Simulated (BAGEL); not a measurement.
**PBE0/def2-SVPD (density fitting with qzvpp-jkfit) run of MgNH2Cl (SMILES [NH2][Mg][Cl])**

What is the energy change on altering one bond length of MgNH2Cl at PBE0/def2-SVPD (density fitting with qzvpp-jkfit)? 

The results are computed with BAGEL 1.2.2.

### 1 The system as given

MgNH2Cl: 5 atoms, total charge 0, spin state singlet. SMILES: `[NH2][Mg][Cl]`. The coordinates come from a PBE0-D4/def2-TZVP relaxation.

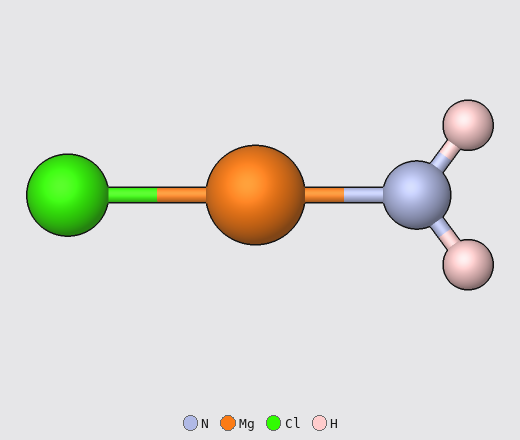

Viewed from a chosen angle; nitrogen light blue, magnesium orange, chlorine green, hydrogen pink.

### 2 A single-point energy at PBE0/def2-SVPD (density fitting with qzvpp-jkfit)

calc.json

```json
{ "bagel": [

{
  "title": "molecule",
  "basis": "def2-svpd.json",
  "df_basis": "qzvpp-jkfit",
  "angstrom": true,
  "geometry": [
    { "atom": "N", "xyz": [      -0.617700,       0.544600,      -0.444600 ] },
    { "atom": "Mg", "xyz": [       0.624500,      -0.561800,       0.418000 ] },
    { "atom": "Cl", "xyz": [       2.072300,      -1.850800,       1.423300 ] },
    { "atom": "H", "xyz": [      -0.787700,       1.519100,      -0.248100 ] },
    { "atom": "H", "xyz": [      -1.241500,       0.275300,      -1.190000 ] }
  ]
},

{
  "title": "ks",
  "xc_func": "pbe0"
},

{
  "title": "print",
  "file": "orbitals.molden",
  "orbitals": true
}

]}
```

The basis set def2-SVPD is read from a file made from the Basis Set Exchange's data (not shown).

The run is started by

```sh
$ BAGEL_NUM_THREADS=1 BAGEL calc.json > calc.out
```

The program printed:

```text
* using 1 threads per process

  ===============================================================
  ===============================================================

  *** Geometry ***

  { "atom" : "N", "xyz" : [     -1.167284,      1.029145,     -0.840172 ] },
  { "atom" : "Mg", "xyz" : [      1.180134,     -1.061648,      0.789906 ] },
  { "atom" : "Cl", "xyz" : [      3.916079,     -3.497505,      2.689647 ] },
  { "atom" : "H", "xyz" : [     -1.488537,      2.870683,     -0.468841 ] },
  { "atom" : "H", "xyz" : [     -2.346095,      0.520242,     -2.248774 ] },

  Number of auxiliary basis functions:      353

  Since a DF basis is specified, we compute 2- and 3-index integrals:
    o Being stored without compression. Storage requirement is 0.020 GB

  Number of basis functions:       84
  Number of electrons      :       38

    * METHOD: MOLECULE                             0.11

  *** Kohn-Sham DFT ***

    * Removing 7294 points whose weight is below 1.00e-10
    * Grid points: 67236

  === Nuclear Repulsion ===
   105.0391133466

       - DIIS with orbital gradients will be used.

  === KS iteration (pbe0 / def2-svpd.json) ===
      0       -666.73932946          0.07606365           0.20
      1       -540.25958511          0.27382970           0.20
      2       -610.18988311          0.08425458           0.20
      3       -554.83880591          0.24241382           0.20
      4       -684.30317656          0.12753376           0.20
      5       -693.49165076          0.10713896           0.20
      6       -695.41126432          0.10039742           0.20
      7       -693.24055168          0.11079047           0.20
      8       -620.22085836          0.15977211           0.20
      9       -705.81089368          0.11069555           0.20
     10       -715.17817193          0.03877332           0.20
     11       -715.40414760          0.02628358           0.20
     12       -715.71672717          0.01052771           0.20
     13       -715.75785011          0.00415402           0.20
     14       -715.76374419          0.00088131           0.20
     15       -715.76401833          0.00016852           0.20
     16       -715.76402956          0.00003479           0.20
     17       -715.76402992          0.00000639           0.20
     18       -715.76402994          0.00000279           0.20
     19       -715.76402994          0.00000068           0.20
     20       -715.76402994          0.00000022           0.20
     21       -715.76402994          0.00000004           0.20
     22       -715.76402994          0.00000001           0.20
    * SCF iteration converged.

    * Permanent dipole moment:
           (    0.604422,    -0.537208,     0.418874) a.u.

    * METHOD: KS                                   4.85

    * METHOD: PRINT                                0.02

  ===============================================================
```

Wall time 5.1 s (1 thread of Arm Neoverse V1, shared host); peak memory 0.28 GiB.

### 3 The distorted shape

dft.json

```json
{ "bagel" : [

{
  "title" : "molecule",
  "basis" : "def2-svpd.json",
  "df_basis" : "qzvpp-jkfit",
  "angstrom" : true,
  "geometry" : [
    { "atom" : "N", "xyz" : [      -0.524122,       0.584998,      -0.332781 ] },
    { "atom" : "Mg", "xyz" : [       0.718078,      -0.521402,       0.529819 ] },
    { "atom" : "Cl", "xyz" : [       2.165878,      -1.810402,       1.535119 ] },
    { "atom" : "H", "xyz" : [      -0.694122,       1.559498,      -0.136281 ] },
    { "atom" : "H", "xyz" : [      -1.241500,       0.275300,      -1.190000 ] }
  ]
},

{
  "title" : "ks",
  "xc_func" : "pbe0"
},

{
  "title" : "print",
  "file" : "orbitals.molden",
  "orbitals" : true
}

]}
```

The basis set def2-SVPD is read from a file made from the Basis Set Exchange's data (not shown).

The run is started by

```sh
$ BAGEL_NUM_THREADS=1 BAGEL dft.json > dft.out
```

The program printed:

```text
* using 1 threads per process

  ===============================================================
  ===============================================================

  *** Geometry ***

  { "atom" : "N", "xyz" : [     -0.990447,      1.105486,     -0.628865 ] },
  { "atom" : "Mg", "xyz" : [      1.356971,     -0.985307,      1.001213 ] },
  { "atom" : "Cl", "xyz" : [      4.092916,     -3.421164,      2.900954 ] },
  { "atom" : "H", "xyz" : [     -1.311700,      2.947024,     -0.257534 ] },
  { "atom" : "H", "xyz" : [     -2.346095,      0.520242,     -2.248774 ] },

  Number of auxiliary basis functions:      353

  Since a DF basis is specified, we compute 2- and 3-index integrals:
    o Being stored without compression. Storage requirement is 0.020 GB

  Number of basis functions:       84
  Number of electrons      :       38

    * METHOD: MOLECULE                             0.11

  *** Kohn-Sham DFT ***

    * Removing 7093 points whose weight is below 1.00e-10
    * Grid points: 67437

  === Nuclear Repulsion ===
   104.3818505521

       - DIIS with orbital gradients will be used.

  === KS iteration (pbe0 / def2-svpd.json) ===
      0       -667.09708679          0.07562084           0.20
      1       -542.25720551          0.26966420           0.20
      2       -610.59586192          0.08396876           0.20
      3       -556.30841447          0.23575859           0.20
      4       -684.91041447          0.12419812           0.21
      5       -693.69256139          0.10596708           0.20
      6       -695.48974001          0.10000439           0.20
      7       -693.90586544          0.10611868           0.20
      8       -620.44573695          0.15116564           0.20
      9       -706.63627795          0.11188362           0.20
     10       -715.30667843          0.03003880           0.20
     11       -715.66490637          0.01218412           0.20
     12       -715.74661101          0.00346947           0.20
     13       -715.74977716          0.00133104           0.20
     14       -715.75037631          0.00016781           0.20
     15       -715.75039006          0.00002822           0.20
     16       -715.75039028          0.00001908           0.20
     17       -715.75039041          0.00000192           0.20
     18       -715.75039041          0.00000125           0.20
     19       -715.75039041          0.00000025           0.20
     20       -715.75039041          0.00000007           0.20
     21       -715.75039041          0.00000002           0.20
     22       -715.75039041          0.00000001           0.20
    * SCF iteration converged.

    * Permanent dipole moment:
           (    0.610750,    -0.531244,     0.427713) a.u.

    * METHOD: KS                                   4.92

    * METHOD: PRINT                                0.02

  ===============================================================
```

It took 5.4 s on 1 thread of Arm Neoverse V1, shared host; peak memory 0.28 GiB.

### 4 What came out

Level: PBE0/def2-SVPD (density fitting with qzvpp-jkfit).

| quantity | value |
| --- | --- |
| first shape: total energy | -715.76403 Eh |
| first shape: dipole moment | 2.31 D |
| first shape: HOMO energy | -6.73 eV |
| first shape: LUMO energy | -1.27 eV |
| first shape: HOMO–LUMO gap | 5.46 eV |
| distorted shape: total energy | -715.75039 Eh |
| distorted shape: dipole moment | 2.33 D |
| distorted shape: HOMO energy | -6.69 eV |
| distorted shape: LUMO energy | -1.33 eV |
| distorted shape: HOMO–LUMO gap | 5.36 eV |
| energy change with the N1–H5 bond stretched from 1.009 to 1.160 Å | 0.371 eV |

**Reading.** With the N1–H5 bond stretched from 1.009 to 1.160 Å the energy rises by 0.37 eV (8.6 kcal/mol). The first shape isn't relaxed at this level, so the change isn't measured from a minimum.
